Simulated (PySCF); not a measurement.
NMR shielding calculation, with input and output: GeF5 (charge −1)

The run: NMR shielding calculation of GeF5, charge −1, SMILES [F][Ge-]([F])([F])([F])[F]. Method and program: GIAO PBE0/pcSseg-1 NMR shielding, non-relativistic, gas phase (PySCF 2.14.0).

The geometry comes from this level: PBE0-D3(BJ)/def2-SVP. Figures and captions count atoms from 1; the log counts them from 0 in places.

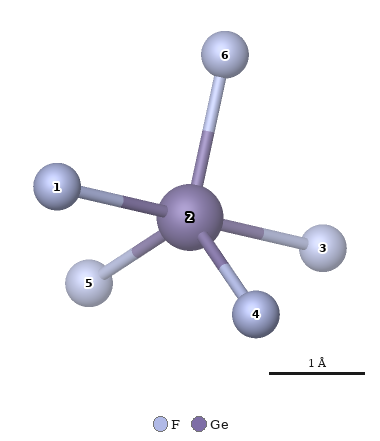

Fig. 1: The structure as given in the input (ball-and-stick view, seen at a tilt; atoms are numbered from 1 in the order of the input). Sticks mark near contacts. Bond lengths as drawn: F–Ge 1.75 to 1.78 Å.

Input:
```
{"job": {"kind": "nmr", "xc": "PBE0", "basis": "pcSseg-1", "pop": false}, "charge": -1, "multiplicity": 1}
F      1.441556    -0.738312    -0.732676
Ge     0.000877     0.000408    -0.003186
F     -1.440035     0.738817     0.726040
F      0.820177     1.549239     0.048439
F     -0.940606    -0.444008    -1.412695
F      0.121154    -1.104154     1.352503
```

The first line tells a small driver script what to run in PySCF; the rest is the geometry in Å.

Launched with:
```bash
OMP_NUM_THREADS=1 python <driver script> task.json out
```

Log:
```
coarse grid: 33920 points
cycle   1  E = -2575.2323591688  dE = -3.760e-01  |g| = 1.525e+00  |ddm| = 2.614e+00
cycle   2  E = -2574.9170757995  dE =  3.153e-01  |g| = 2.167e+00  |ddm| = 1.979e+00
cycle   3  E = -2575.5083555545  dE = -5.913e-01  |g| = 6.140e-02  |ddm| = 1.265e+00
cycle   4  E = -2575.5088422144  dE = -4.867e-04  |g| = 2.781e-02  |ddm| = 4.695e-02
cycle   5  E = -2575.5089204435  dE = -7.823e-05  |g| = 4.354e-03  |ddm| = 1.083e-02
cycle   6  E = -2575.5089222124  dE = -1.769e-06  |g| = 1.878e-03  |ddm| = 3.474e-03
final grid: 71064 points
cycle   7  E = -2575.5088581487  dE =  6.952e-07  |g| = 3.166e-03  |ddm| = 2.603e-03
cycle   8  E = -2575.5088555709  dE =  2.578e-06  |g| = 5.293e-03  |ddm| = 4.132e-03
cycle   9  E = -2575.5088595891  dE = -4.018e-06  |g| = 4.800e-05  |ddm| = 2.580e-03
cycle  10  E = -2575.5088595893  dE = -2.151e-10  |g| = 1.315e-05  |ddm| = 2.600e-05
```

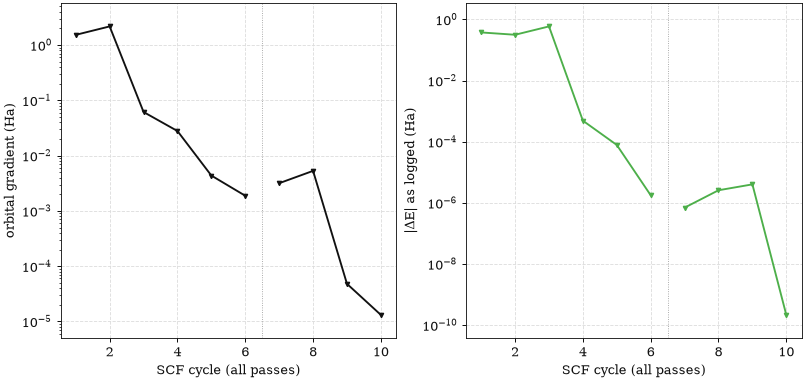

Fig. 2: Convergence of the self-consistent field: orbital gradient and size of the energy change against the SCF cycle. The dotted line marks the change from a coarse to the final integration grid. The first 6 cycles use a coarse grid, the final grid takes over at cycle 7, and the field converges after 10 cycles in all.

```
converged SCF energy = -2575.5088595893

GIAO shielding tensors (ppm)
atom      isotropic    diamagn.    paramagn.     s11        s22        s33       span
  0 F      315.410     479.400    -163.990    264.924    265.151    416.157    151.233
  1 Ge    1546.321    2751.663   -1205.343   1468.782   1585.069   1585.111    116.329
  2 F      315.396     479.408    -164.012    264.913    265.146    416.130    151.216
  3 F      326.350     478.723    -152.374    244.577    315.424    419.047    174.470
  4 F      326.515     478.734    -152.219    244.885    315.657    419.002    174.117
  5 F      326.337     478.728    -152.391    244.555    315.443    419.013    174.459
```

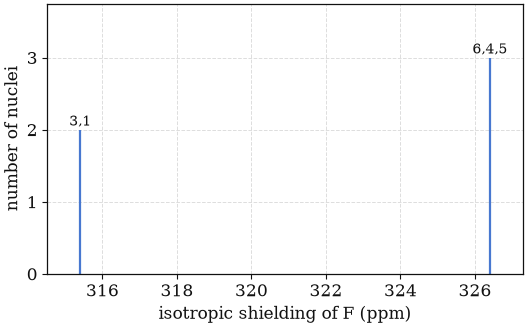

Fig. 3: Isotropic shieldings of the fluorine nuclei in this fixed geometry, labelled by atom number; shielding grows to the right, so chemical shift grows to the left. The least shielded is F3 (315.4 ppm), the most shielded F5 (326.5 ppm).

Summary:

```tsv
quantity	value
outcome	converged
total energy	−2575.508860 hartree
HOMO	−5.21 eV
LUMO	5.12 eV
isotropic shielding, F	315.4 to 326.5 ppm
isotropic shielding, Ge	1546.3 ppm
hardware	1 CPU thread, shared host
wall time	6.2 s
peak memory	0.63 GiB
```

Spin–orbit coupling is left out, which matters for the heavy atoms.

Hardware: one thread of Arm Neoverse V2. The machine was shared with other jobs.
